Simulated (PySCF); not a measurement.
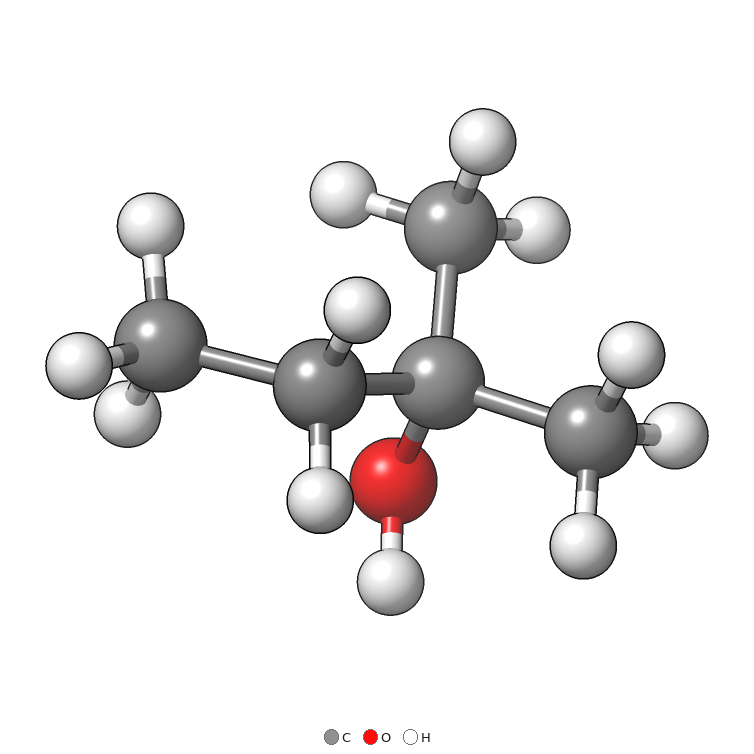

Computed geometry: PBE0-D3(BJ)/def2-SVP optimisation. No frequency run is at hand to confirm it as a minimum.

Give the structural formula.

SMILES: CCC(C)(C)O

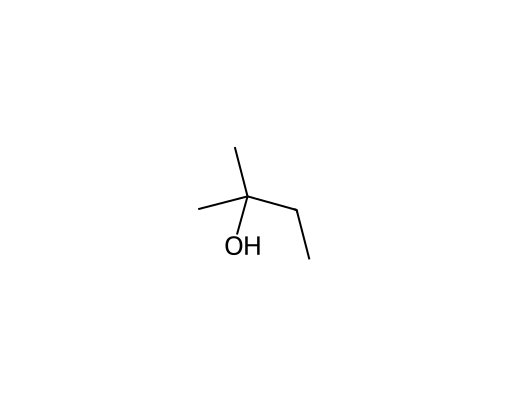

Timing: the PBE0-D3(BJ)/def2-SVP geometry optimisation behind this (18 atoms in its input) took 2 min of wall time on one thread of Arm Neoverse N1, with a peak memory of 0.58 GiB. The host was shared with other jobs.
